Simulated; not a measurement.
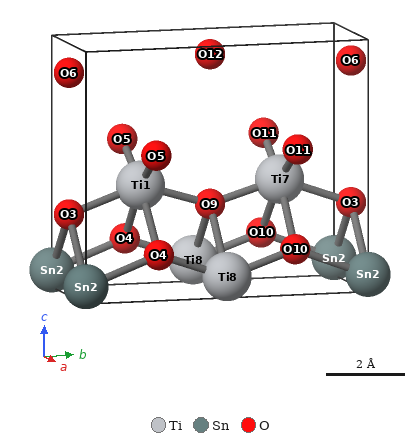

Figure 1. The starting structure (ball-and-stick view of the cell of the calculation, seen at an oblique angle; atoms are numbered from 1 in the order of the input). An atom can appear more than once, as a periodic image.

**Run report: Ti3SnO8, geometry relaxation (part 1 of 3)**

System: Ti3SnO8 (Pmm2, 12 atoms in the cell).
Method: DFT, PBEsol, plane waves, PAW, no spin polarisation.

The structure was built on a prototype by a generator; it need not be a known phase. The geometry comes from this level: PBE. Figures and captions count atoms from 1; the log counts them from 0 in places.

## Output
```
Engine: dft, x86_64-unknown-linux-gnu
Pseudopotentials: kind: paw
Pseudopotential: Ti, paw, valence charge 12, recommended cutoff 420 eV (normal), Ti.paw
Pseudopotential: Sn, paw, valence charge 14, recommended cutoff 420 eV (normal), Sn.paw
Pseudopotential: O, paw, valence charge 6, recommended cutoff 420 eV (normal), O.paw
Functional definition: PBEsol
  exchange = pbesol_x
  correlation = pbesol_c
Crystal: 12 atoms, lattice volume = 154.155 Å³
Basis set: ecut = 420 eV, 3003 PW (Γ), exchange–correlation on 48×108×90 points (8 copies of the dense FFT grid, shifted against one another)
Bands: 61, of which v1, the nominal top of the filled ones, is band 49 counted from 1 (48 counted from 0)
Symmetry: 4 space group operations
Space group: Pmm2 (ITA 25), of the structure as read, at distance tolerance 5.4e-5 Å
k-points: 45 of 128 (time reversal used)
Non-local potential: Ti, projectors of the file, l = 0: 3, l = 1: 2, l = 2: 3, l = 3: 1
Non-local potential: Sn, projectors of the file, l = 0: 2, l = 1: 2, l = 2: 2, l = 3: 2
Non-local potential: O, projectors of the file, l = 0: 2, l = 1: 2, l = 2: 1
PAW form: soft (Blöchl's): semilocal exchange-correlation on the pseudo side does not see the compensation charge
PAW frozen core: Ti, regenerated for the run's functional, and the local potential with it (the file was generated under x = pbe(κ = 0.804, μ = 0.2195149727645171), c = pbe(β = 0.06672455060314922))
PAW frozen core: Sn, regenerated for the run's functional, and the local potential with it (the file was generated under x = pbe(κ = 0.804, μ = 0.2195149727645171), c = pbe(β = 0.06672455060314922))
PAW frozen core: O, regenerated for the run's functional, and the local potential with it (the file was generated under x = pbe(κ = 0.804, μ = 0.2195149727645171), c = pbe(β = 0.06672455060314922))
PAW one-centre angular grid: Ti, 590 points (default); XC on 64 Gauss nodes
PAW one-centre angular grid: Sn, 590 points (default); XC on 64 Gauss nodes
PAW one-centre angular grid: O, 110 points (default); XC on 64 Gauss nodes
Initial density: superposition of atomic densities (neutral atoms: chi_scale 0, normalization atom), corrected by the library's trained network
Initial wavefunctions: pseudopotential atomic-orbital guess
Functional: x = pbesol(κ = 0.804, μ = 0.12345679012345678), c = pbesol(β = 0.046)
SCF iter   1: F=—  HF=-17869.746879 eV  |F-HF|=—  |Δ(HF+E_count)|=         —  Δρ=1.61e-2  dr2=3.37e-1  ethr=1.77e-3  ⟨swp⟩=6.2  Hψ=10799  notcnv=0
preconditioner: auto → Resta (q_TF=auto, 2.530 Å⁻¹)  ε∞=5.7  [insulator: Δε(μ)=2.895 eV  Ē_g=11.816 eV  σ=0.020 eV  W_gap=1.00  n_scr=44 (ndim 8)  ℏωp=25.7 eV  f_vac=0.148  D(μ)=0.00/eV (n_scr^D=0)  ε∞_Penn≈5.7]
SCF iter   2: F=—  HF=-17869.690170 eV  |F-HF|=—  |Δ(HF+E_count)|=   5.67e-2  Δρ=8.10e-3  dr2=1.02e-1  ethr=3.44e-4  ⟨swp⟩=2.0  Hψ=4925  notcnv=0  defer=112
SCF iter   3: F=—  HF=-17869.674406 eV  |F-HF|=—  |Δ(HF+E_count)|=   1.58e-2  Δρ=2.56e-3  dr2=1.09e-2  ethr=1.04e-4  ⟨swp⟩=2.1  Hψ=4069  notcnv=0  defer=112
SCF iter   4: F=—  HF=-17869.673155 eV  |F-HF|=—  |Δ(HF+E_count)|=   1.25e-3  Δρ=1.12e-3  dr2=2.11e-3  ethr=1.11e-5  ⟨swp⟩=2.0  Hψ=4321  notcnv=0  defer=112
SCF iter   5: F=—  HF=-17869.672670 eV  |F-HF|=—  |Δ(HF+E_count)|=   4.85e-4  Δρ=4.31e-4  dr2=4.66e-4  ethr=2.15e-6  ⟨swp⟩=2.0  Hψ=3680  notcnv=0  defer=112
SCF iter   6: F=—  HF=-17869.672309 eV  |F-HF|=—  |Δ(HF+E_count)|=   3.61e-4  Δρ=2.26e-4  dr2=1.06e-4  ethr=4.75e-7  ⟨swp⟩=2.0  Hψ=3717  notcnv=0  defer=112
SCF iter   7: F=—  HF=-17869.672281 eV  |F-HF|=—  |Δ(HF+E_count)|=   2.80e-5  Δρ=1.08e-4  dr2=2.41e-5  ethr=1.08e-7  ⟨swp⟩=2.0  Hψ=3666  notcnv=0  defer=112
SCF iter   8: F=—  HF=-17869.672727 eV  |F-HF|=—  |Δ(HF+E_count)|=   4.46e-4  Δρ=1.00e-4  dr2=1.84e-5  ethr=2.46e-8  ⟨swp⟩=2.0  Hψ=4004  notcnv=0  defer=112
SCF iter   9: F=—  HF=-17869.672725 eV  |F-HF|=—  |Δ(HF+E_count)|=   1.66e-6  Δρ=2.03e-5  dr2=9.86e-7  ethr=1.88e-8  ⟨swp⟩=2.0  Hψ=3632  notcnv=0  defer=112
SCF iter  10: F=—  HF=-17869.672726 eV  |F-HF|=—  |Δ(HF+E_count)|=   6.25e-7  Δρ=9.62e-6  dr2=2.13e-7  ethr=1.01e-9  ⟨swp⟩=2.0  Hψ=3606  notcnv=0  defer=112
SCF iter  11: F=—  HF=-17869.672726 eV  |F-HF|=—  |Δ(HF+E_count)|=   2.29e-7  Δρ=1.20e-5  dr2=2.38e-7  ethr=1.02e-10  ⟨swp⟩=10.2  Hψ=20852  notcnv=0
SCF iter  12: F=-17869.672726 eV  HF=-17869.672726 eV  |F-HF|=4.95e-9  |Δ(HF+E_count)|=   2.86e-8  Δρ=2.45e-6  dr2=9.19e-9  ethr=1.02e-10  ⟨swp⟩=7.0  Hψ=17744  notcnv=0
SCF 1 converged in 12 iterations: F = -17869.672726 eV  dr2 = 9.19e-9
  greatest PAW one-centre occupation: 0.999 electrons in one spin orbital (limit 2), on the Ti atom at site 7 (counted from 0), in its partial waves of l = 0
relax step   1: F+E_penalty+E_count = -17869.67272614 eV  Δ(F+E_penalty+E_count) = +0.000e0 eV  max|allowed force component| = 3.345e-1 eV/Å  Δτ_max = 0.0000 Å  P = -5.182 GPa  Ω = 154.155 Å³  (12 SCF iters, dr2 threshold 1.00e-7 eV, accepted)
Crystal: 12 atoms, lattice volume = 146.648 Å³
Basis set: ecut = 420 eV, 2871 PW (Γ), exchange–correlation on 48×108×90 points (8 copies of the dense FFT grid, shifted against one another)
Initial density: handed on by an earlier stage of this run
Initial wavefunctions: those handed on with the density
iter 1 solved again at ethr=5.65e-5 eV; its pass at ethr=3.10e-3 eV (dr2=5.54e-2 eV) is discarded
SCF iter   1: F=—  HF=-17869.800778 eV  |F-HF|=—  |Δ(HF+E_count)|=         —  Δρ=7.94e-3  dr2=5.56e-2  ethr=5.65e-5  ⟨swp⟩=2.6  Hψ=14871  notcnv=0
preconditioner: auto → Resta (q_TF=auto, 2.551 Å⁻¹)  ε∞=5.8  [insulator: Δε(μ)=2.892 eV  Ē_g=12.014 eV  σ=0.020 eV  W_gap=1.00  n_scr=40 (ndim 8)  ℏωp=26.4 eV  f_vac=0.102  D(μ)=0.00/eV (n_scr^D=0)  ε∞_Penn≈5.8]
SCF iter   2: F=—  HF=-17869.792324 eV  |F-HF|=—  |Δ(HF+E_count)|=   8.45e-3  Δρ=4.24e-3  dr2=2.07e-2  ethr=5.65e-5  ⟨swp⟩=2.0  Hψ=4545  notcnv=0
SCF iter   3: F=—  HF=-17869.791306 eV  |F-HF|=—  |Δ(HF+E_count)|=   1.02e-3  Δρ=2.57e-3  dr2=7.84e-3  ethr=2.11e-5  ⟨swp⟩=2.1  Hψ=4237  notcnv=0
SCF iter   4: F=—  HF=-17869.791056 eV  |F-HF|=—  |Δ(HF+E_count)|=   2.50e-4  Δρ=5.95e-4  dr2=7.41e-4  ethr=8.00e-6  ⟨swp⟩=2.0  Hψ=4545  notcnv=0
SCF iter   5: F=—  HF=-17869.790894 eV  |F-HF|=—  |Δ(HF+E_count)|=   1.62e-4  Δρ=4.17e-4  dr2=2.34e-4  ethr=7.56e-7  ⟨swp⟩=2.0  Hψ=3736  notcnv=0
SCF iter   6: F=—  HF=-17869.790925 eV  |F-HF|=—  |Δ(HF+E_count)|=   3.09e-5  Δρ=1.37e-4  dr2=3.37e-5  ethr=2.39e-7  ⟨swp⟩=2.0  Hψ=3908  notcnv=0
SCF iter   7: F=—  HF=-17869.790947 eV  |F-HF|=—  |Δ(HF+E_count)|=   2.17e-5  Δρ=6.54e-5  dr2=6.95e-6  ethr=3.44e-8  ⟨swp⟩=2.0  Hψ=4372  notcnv=0
SCF iter   8: F=—  HF=-17869.790948 eV  |F-HF|=—  |Δ(HF+E_count)|=   1.43e-6  Δρ=3.98e-5  dr2=2.41e-6  ethr=7.09e-9  ⟨swp⟩=2.0  Hψ=3983  notcnv=0
SCF iter   9: F=-17869.790948 eV  HF=-17869.790948 eV  |F-HF|=1.30e-7  |Δ(HF+E_count)|=   3.24e-7  Δρ=1.62e-5  dr2=4.14e-7  ethr=1.22e-9  ⟨swp⟩=10.0  Hψ=18836  notcnv=0
SCF 2 converged in 9 iterations: F = -17869.790948 eV  dr2 = 4.14e-7
relax step   2: F+E_penalty+E_count = -17869.79094825 eV  Δ(F+E_penalty+E_count) = -1.182e-1 eV  max|allowed force component| = 1.257e-1 eV/Å  Δτ_max = 0.0678 Å  P = -0.731 GPa  Ω = 146.648 Å³  energy of the carried Pulay correction = +3.404e-2 eV  (9 SCF iters, dr2 threshold 1.20e-6 eV, accepted)
[... from here on the SCF iterations and repeated set-up lines of each step are left out, up to the last step ...]
SCF 3 converged in 8 iterations: F = -17869.813753 eV  dr2 = 3.55e-7
relax step   3: F+E_penalty+E_count = -17869.81375332 eV  Δ(F+E_penalty+E_count) = -2.281e-2 eV  max|allowed force component| = 8.849e-2 eV/Å  Δτ_max = 0.0371 Å  P = +0.527 GPa  Ω = 143.659 Å³  energy of the carried Pulay correction = +4.807e-2 eV  (8 SCF iters, dr2 threshold 1.20e-6 eV, accepted)
SCF 4 converged in 8 iterations: F = -17869.827738 eV  dr2 = 3.23e-7
relax step   4: F+E_penalty+E_count = -17869.82773805 eV  Δ(F+E_penalty+E_count) = -1.398e-2 eV  max|allowed force component| = 6.529e-2 eV/Å  Δτ_max = 0.0419 Å  P = +0.648 GPa  Ω = 141.503 Å³  energy of the carried Pulay correction = +5.837e-2 eV  (8 SCF iters, dr2 threshold 9.97e-7 eV, accepted)
SCF 5 converged in 8 iterations: F = -17869.839558 eV  dr2 = 4.24e-7
relax step   5: F+E_penalty+E_count = -17869.83955806 eV  Δ(F+E_penalty+E_count) = -1.182e-2 eV  max|allowed force component| = 4.805e-2 eV/Å  Δτ_max = 0.0406 Å  P = +0.164 GPa  Ω = 139.685 Å³  energy of the carried Pulay correction = +6.717e-2 eV  (8 SCF iters, dr2 threshold 1.20e-6 eV, accepted)
SCF 6 converged in 7 iterations: F = -17869.841389 eV  dr2 = 2.53e-8
relax step   6: F+E_penalty+E_count = -17869.84138856 eV  Δ(F+E_penalty+E_count) = -1.831e-3 eV  max|allowed force component| = 6.326e-2 eV/Å  Δτ_max = 0.0104 Å  P = +0.024 GPa  Ω = 139.355 Å³  energy of the carried Pulay correction = +6.879e-2 eV  (7 SCF iters, dr2 threshold 1.75e-7 eV, accepted)
SCF 7 converged in 7 iterations: F = -17869.843389 eV  dr2 = 1.57e-7
relax step   7: F+E_penalty+E_count = -17869.84338903 eV  Δ(F+E_penalty+E_count) = -2.000e-3 eV  max|allowed force component| = 2.296e-2 eV/Å  Δτ_max = 0.0103 Å  P = +0.032 GPa  Ω = 138.971 Å³  energy of the carried Pulay correction = +7.066e-2 eV  (7 SCF iters, dr2 threshold 2.50e-7 eV, accepted)
SCF 8 converged in 8 iterations: F = -17869.842803 eV  dr2 = 6.62e-9
relax step   8: F+E_penalty+E_count = -17869.84280296 eV  Δ(F+E_penalty+E_count) = +5.861e-4 eV  max|allowed force component| = 1.072e-2 eV/Å  Δτ_max = 0.0048 Å  P = -0.001 GPa  Ω = 139.112 Å³  energy of the carried Pulay correction = +6.997e-2 eV  (8 SCF iters, dr2 threshold 3.29e-8 eV, accepted)
SCF 9 converged in 8 iterations: F = -17869.842417 eV  dr2 = 7.12e-10
relax step   9: F+E_penalty+E_count = -17869.84241665 eV  Δ(F+E_penalty+E_count) = +3.863e-4 eV  max|allowed force component| = 5.163e-3 eV/Å  Δτ_max = 0.0021 Å  P = -0.008 GPa  Ω = 139.192 Å³  energy of the carried Pulay correction = +6.958e-2 eV  (8 SCF iters, dr2 threshold 7.18e-9 eV, accepted)
SCF 10 converged in 6 iterations: F = -17869.842466 eV  dr2 = 1.11e-9
relax step  10: F+E_penalty+E_count = -17869.84246561 eV  Δ(F+E_penalty+E_count) = -4.896e-5 eV  max|allowed force component| = 8.390e-4 eV/Å  Δτ_max = 0.0005 Å  P = -0.002 GPa  Ω = 139.182 Å³  energy of the carried Pulay correction = +6.963e-2 eV  (6 SCF iters, dr2 threshold 1.67e-9 eV, accepted)
SCF 11 converged in 9 iterations: F = -17869.807585 eV  dr2 = 8.14e-11
relax step  11: F+E_penalty+E_count = -17869.80758487 eV  Δ(F+E_penalty+E_count) = +3.488e-2 eV  max|allowed force component| = 3.760e-3 eV/Å  Δτ_max = 0.0000 Å  P = -0.467 GPa  Ω = 139.182 Å³  stress off target by 6.46e-1 GPa  SCF on the basis re-selected at this cell (its energy is not comparable with the rows above)  (9 SCF iters)
SCF 12 converged in 8 iterations: F = -17869.836326 eV  dr2 = 8.47e-7
relax step  12: F+E_penalty+E_count = -17869.83632572 eV  Δ(F+E_penalty+E_count) = -2.874e-2 eV  max|allowed force component| = 7.570e-2 eV/Å  Δτ_max = 0.0857 Å  P = +0.463 GPa  Ω = 134.626 Å³  energy of the carried Pulay correction = +2.159e-2 eV  (8 SCF iters, dr2 threshold 1.04e-6 eV, accepted)
SCF 13 converged in 6 iterations: F = -17869.834197 eV  dr2 = 4.12e-7
relax step  13: F+E_penalty+E_count = -17869.83419733 eV  Δ(F+E_penalty+E_count) = +2.128e-3 eV  max|allowed force component| = 4.589e-2 eV/Å  Δτ_max = 0.0130 Å  P = -0.009 GPa  Ω = 135.391 Å³  energy of the carried Pulay correction = +1.809e-2 eV  (6 SCF iters, dr2 threshold 1.02e-6 eV, accepted)
SCF 14 converged in 7 iterations: F = -17869.835566 eV  dr2 = 2.16e-8
relax step  14: F+E_penalty+E_count = -17869.83556558 eV  Δ(F+E_penalty+E_count) = -1.368e-3 eV  max|allowed force component| = 3.536e-2 eV/Å  Δτ_max = 0.0088 Å  P = +0.054 GPa  Ω = 135.121 Å³  energy of the carried Pulay correction = +1.934e-2 eV  (7 SCF iters, dr2 threshold 1.32e-7 eV, accepted)
SCF 15 converged in 6 iterations: F = -17869.836159 eV  dr2 = 4.81e-8
relax step  15: F+E_penalty+E_count = -17869.83615900 eV  Δ(F+E_penalty+E_count) = -5.934e-4 eV  max|allowed force component| = 4.528e-3 eV/Å  Δτ_max = 0.0043 Å  P = -0.006 GPa  Ω = 135.015 Å³  energy of the carried Pulay correction = +1.983e-2 eV  (6 SCF iters, dr2 threshold 7.82e-8 eV, accepted)
SCF 16 converged in 8 iterations: F = -17869.820776 eV  dr2 = 5.88e-11
relax step  16: F+E_penalty+E_count = -17869.82077560 eV  Δ(F+E_penalty+E_count) = +1.538e-2 eV  max|allowed force component| = 4.252e-3 eV/Å  Δτ_max = 0.0000 Å  P = -0.131 GPa  Ω = 135.015 Å³  stress off target by 2.79e-1 GPa  SCF on the basis re-selected at this cell (its energy is not comparable with the rows above)  (8 SCF iters)
SCF 17 converged in 8 iterations: F = -17869.826519 eV  dr2 = 2.94e-8
relax step  17: F+E_penalty+E_count = -17869.82651948 eV  Δ(F+E_penalty+E_count) = -5.744e-3 eV  max|allowed force component| = 2.082e-2 eV/Å  Δτ_max = 0.0202 Å  P = +0.071 GPa  Ω = 134.100 Å³  energy of the carried Pulay correction = +4.595e-3 eV  (8 SCF iters, dr2 threshold 1.95e-7 eV, accepted)
SCF 18 converged in 7 iterations: F = -17869.828566 eV  dr2 = 6.37e-8
relax step  18: F+E_penalty+E_count = -17869.82856644 eV  Δ(F+E_penalty+E_count) = -2.047e-3 eV  max|allowed force component| = 2.107e-2 eV/Å  Δτ_max = 0.0111 Å  P = -0.014 GPa  Ω = 133.743 Å³  energy of the carried Pulay correction = +6.364e-3 eV  (7 SCF iters, dr2 threshold 7.89e-8 eV, accepted)
SCF 19 converged in 7 iterations: F = -17869.829848 eV  dr2 = 1.71e-8
relax step  19: F+E_penalty+E_count = -17869.82984799 eV  Δ(F+E_penalty+E_count) = -1.282e-3 eV  max|allowed force component| = 1.582e-2 eV/Å  Δτ_max = 0.0059 Å  P = -0.008 GPa  Ω = 133.485 Å³  energy of the carried Pulay correction = +7.619e-3 eV  (7 SCF iters, dr2 threshold 2.78e-8 eV, accepted)
SCF 20 converged in 6 iterations: F = -17869.829688 eV  dr2 = 9.41e-9
relax step  20: F+E_penalty+E_count = -17869.82968815 eV  Δ(F+E_penalty+E_count) = +1.598e-4 eV  max|allowed force component| = 1.375e-3 eV/Å  Δτ_max = 0.0020 Å  P = +0.007 GPa  Ω = 133.523 Å³  energy of the carried Pulay correction = +7.433e-3 eV  (6 SCF iters, dr2 threshold 1.56e-8 eV, accepted)
SCF 21 converged in 8 iterations: F = -17869.822856 eV  dr2 = 9.86e-12
relax step  21: F+E_penalty+E_count = -17869.82285591 eV  Δ(F+E_penalty+E_count) = +6.832e-3 eV  max|allowed force component| = 1.423e-3 eV/Å  Δτ_max = 0.0000 Å  P = -0.027 GPa  Ω = 133.523 Å³  stress off target by 1.09e-1 GPa  SCF on the basis re-selected at this cell (its energy is not comparable with the rows above)  (8 SCF iters)
SCF 22 converged in 8 iterations: F = -17869.825692 eV  dr2 = 1.01e-8
relax step  22: F+E_penalty+E_count = -17869.82569198 eV  Δ(F+E_penalty+E_count) = -2.836e-3 eV  max|allowed force component| = 1.511e-2 eV/Å  Δτ_max = 0.0119 Å  P = +0.025 GPa  Ω = 133.009 Å³  energy of the carried Pulay correction = +2.628e-3 eV  (8 SCF iters, dr2 threshold 2.95e-8 eV, accepted)
SCF 23 converged in 6 iterations: F = -17869.825828 eV  dr2 = 7.30e-9
relax step  23: F+E_penalty+E_count = -17869.82582806 eV  Δ(F+E_penalty+E_count) = -1.361e-4 eV  max|allowed force component| = 5.699e-3 eV/Å  Δτ_max = 0.0022 Å  P = -0.002 GPa  Ω = 132.984 Å³  energy of the carried Pulay correction = +2.757e-3 eV  (6 SCF iters, dr2 threshold 1.43e-8 eV, accepted)
SCF 24 converged in 6 iterations: F = -17869.825810 eV  dr2 = 7.37e-10
relax step  24: F+E_penalty+E_count = -17869.82581013 eV  Δ(F+E_penalty+E_count) = +1.793e-5 eV  max|allowed force component| = 1.710e-3 eV/Å  Δτ_max = 0.0006 Å  P = -0.001 GPa  Ω = 132.988 Å³  energy of the carried Pulay correction = +2.735e-3 eV  (6 SCF iters, dr2 threshold 2.03e-9 eV, accepted)
iter 1 solved again at ethr=6.95e-8 eV; its pass at ethr=3.10e-3 eV (dr2=6.81e-5 eV) is discarded
SCF iter   1: F=—  HF=-17869.822838 eV  |F-HF|=—  |Δ(HF+E_count)|=         —  Δρ=4.74e-5  dr2=4.26e-7  ethr=6.95e-8  ⟨swp⟩=3.4  Hψ=18319  notcnv=0
preconditioner: auto → Resta (q_TF=auto, 2.593 Å⁻¹)  ε∞=6.3  [insulator: Δε(μ)=2.762 eV  Ē_g=12.084 eV  σ=0.020 eV  W_gap=1.00  n_scr=40 (ndim 8)  ℏωp=27.7 eV  f_vac=0.032  D(μ)=0.00/eV (n_scr^D=0)  ε∞_Penn≈6.3]
SCF iter   2: F=—  HF=-17869.823144 eV  |F-HF|=—  |Δ(HF+E_count)|=   3.06e-4  Δρ=2.32e-5  dr2=1.49e-7  ethr=4.35e-10  ⟨swp⟩=2.6  Hψ=4481  notcnv=0
SCF iter   3: F=—  HF=-17869.823144 eV  |F-HF|=—  |Δ(HF+E_count)|=   1.56e-7  Δρ=1.11e-5  dr2=4.22e-8  ethr=1.52e-10  ⟨swp⟩=2.1  Hψ=3661  notcnv=0
SCF iter   4: F=—  HF=-17869.823144 eV  |F-HF|=—  |Δ(HF+E_count)|=   3.68e-8  Δρ=2.38e-6  dr2=4.82e-9  ethr=4.31e-11  ⟨swp⟩=2.0  Hψ=4008  notcnv=0
SCF iter   5: F=—  HF=-17869.823144 eV  |F-HF|=—  |Δ(HF+E_count)|=  3.97e-10  Δρ=5.29e-7  dr2=2.37e-10  ethr=4.91e-12  ⟨swp⟩=2.0  Hψ=4007  notcnv=0
SCF iter   6: F=-17869.823144 eV  HF=-17869.823144 eV  |F-HF|=3.64e-12  |Δ(HF+E_count)|=  3.27e-11  Δρ=1.64e-7  dr2=2.85e-11  ethr=1.00e-12  ⟨swp⟩=6.5  Hψ=12760  notcnv=0
SCF 25 converged in 6 iterations: F = -17869.823144 eV  dr2 = 2.85e-11
relax step  25: F+E_penalty+E_count = -17869.82314400 eV  Δ(F+E_penalty+E_count) = +2.666e-3 eV  max|allowed force component| = 1.828e-3 eV/Å  Δτ_max = 0.0000 Å  P = -0.008 GPa  Ω = 132.988 Å³  stress off target by 3.93e-2 GPa  SCF on the basis re-selected at this cell (its energy is not comparable with the rows above)  (6 SCF iters)
```

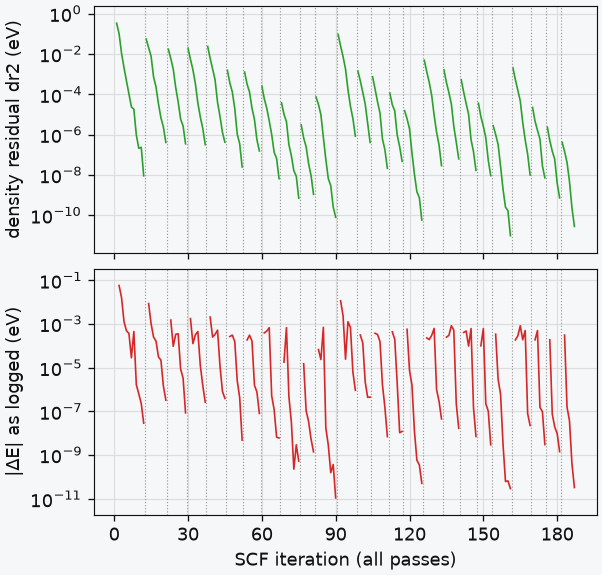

Figure 2. Convergence of the self-consistent field: density residual dr2 and size of the energy change against the SCF iteration. The dotted lines part the SCF passes of the relaxation: geometry steps, rejected trials and re-solves on a re-selected basis. The 25 passes take 6 to 12 iterations each, 187 in all.

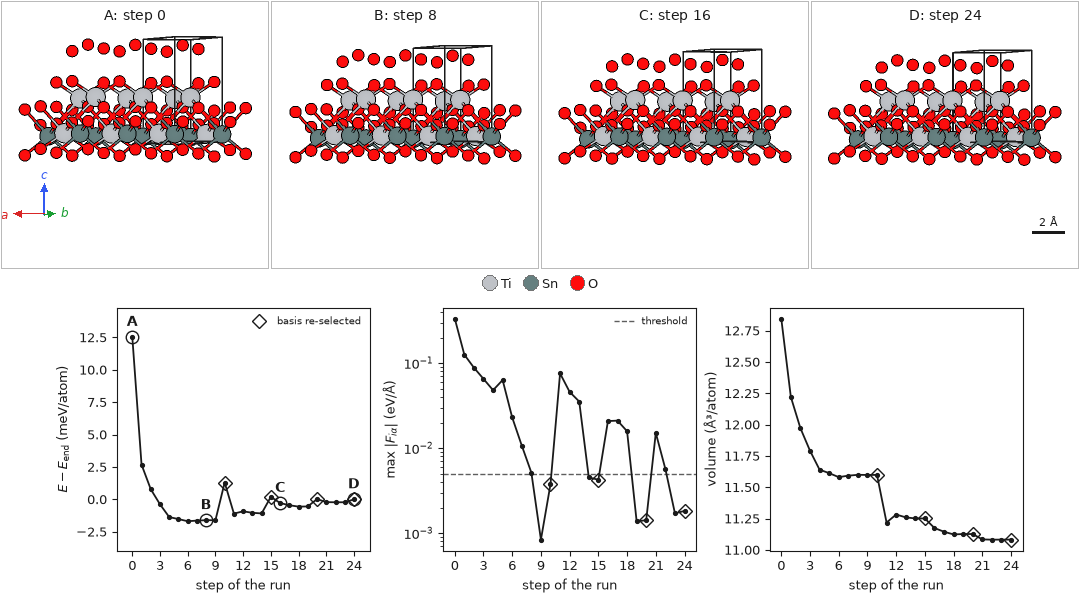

Figure 3. Frames of the relaxation (ball-and-stick view of the cell of the calculation, repeated 3 × 1 × 1, with bonded neighbours outside it, seen at an oblique angle) above the curves, on which the letters mark them (the first geometry is step 0 here and step 1 in the log).

Time and hardware: the PBEsol relaxation behind this (12 atoms in its input) took 49 s on one NVIDIA H100 GPU, with 2 threads of AMD EPYC 7R13 (Zen 3). The host was shared with other jobs. The program was a development build.
